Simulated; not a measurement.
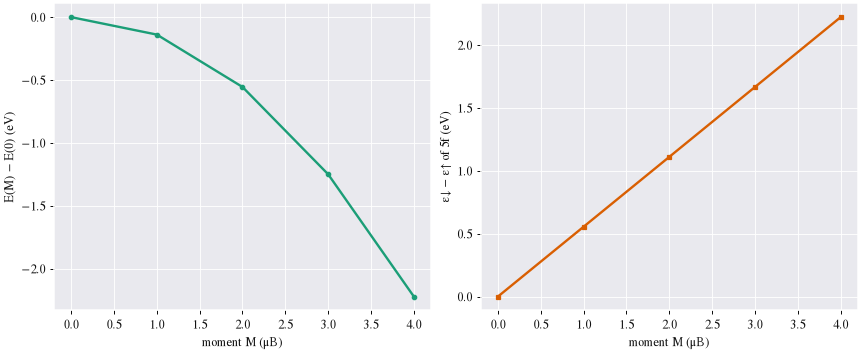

For Cf in [Rn] 5f10 7s2, the spin moment of the 5f shell is fixed at a series of values. The calculation used the in-house radial solver at this level: scalar-relativistic Kohn-Sham, PBE, spin-polarised, spherical densities, finite nucleus. The plot shows the energy and the exchange splitting.

**What is the spin-polarisation energy, and which exchange integral follows?**

The energy falls with the moment, to −2.22 eV at M = 4 μB, the largest moment run, in line with Hund's first rule (at fractional spins the functional's fractional-spin error adds to the fall). A fit E = −I M²/4 gives an exchange integral I of about 0.56 eV, and the exchange splitting grows nearly in proportion to M, to 2.22 eV (0.56 eV per μB).

Time and hardware: 5 timed runs behind this needed 0.38 to 0.39 s of wall time each (median 0.38 s), on one thread (processor not recorded).
